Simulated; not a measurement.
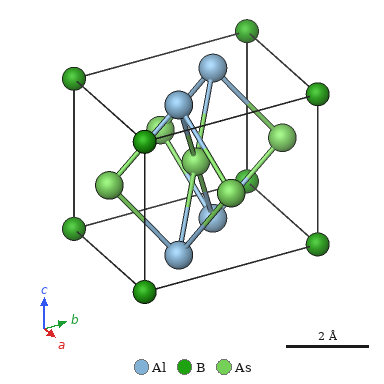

The crystal in a ball-and-stick representation, seen slightly off an axis. The wireframe shows the conventional unit cell. Cell: a = 6.16 Å, b = 6.16 Å, c = 3.82 Å, α = 90.00°, β = 90.00°, γ = 120.00°.

The starting point was a structure type filled with these elements by a generator (whether the compound takes this form wasn't checked). Earlier steps of the study, as a rule a relaxation of our own, may have changed the cell and positions, so they can lie some per cent off the listed ones. It went into a calculation with the program.

Question: What does the picture show?

Answer: It has the composition Al$_{2}$BAs$_{3}$. Space group: P6/mmm (No. 191). Lattice: primitive hexagonal. The prototype is CeCo₃B₂ type. It has 6 atoms to the cell (2 Al, 1 B, 3 As). The neighbours of Al are six As in a distorted trigonal prismatic arrangement at about 2.6 Å. Each As atom has four Al in a square planar arrangement at about 2.6 Å around it. The bonds build a three-dimensional framework; B atoms get no bond from the drawing's distance rule.

The numbers come from DFT PBE, scalar-relativistic, plane waves, PAW, using a kinetic-energy cutoff of 420 eV, a 6×6×10 sampling of the Brillouin zone, Gaussian smearing of 0.1 eV, no spin polarisation.

Question: Is the electronic structure metallic or gapped?

Answer: A metal: bands cross the Fermi level.

Question: What charge does Bader's analysis assign to each element?

Answer: Al +1.65 e; B -0.02 e; As -1.09 e.

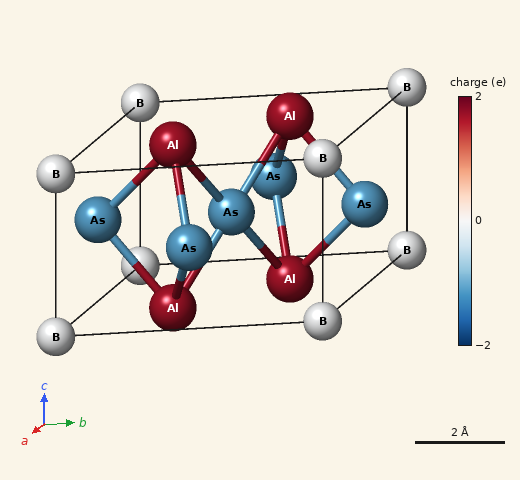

The atoms coloured by those charges. The run's cell of 6 atoms is drawn.

Question: Does this geometry sit at a stationary point of the energy?

Answer: Yes. All forces vanish to within 0.01 eV/Å. The pressure is 0.0 GPa, close to zero.

Timing: the PBE single point behind this (6 atoms in its input) took 4.1 min of wall time on one thread of AMD EPYC (Zen 3), with a peak memory of 0.65 GiB. Launch command: `dft run input.yaml --threads 1 --pin off --max-ram 2560MiB --backend cpu --events-out ev --progress --plain --runs-dir out`. The host was shared, so the time is rough. The program was a development build.
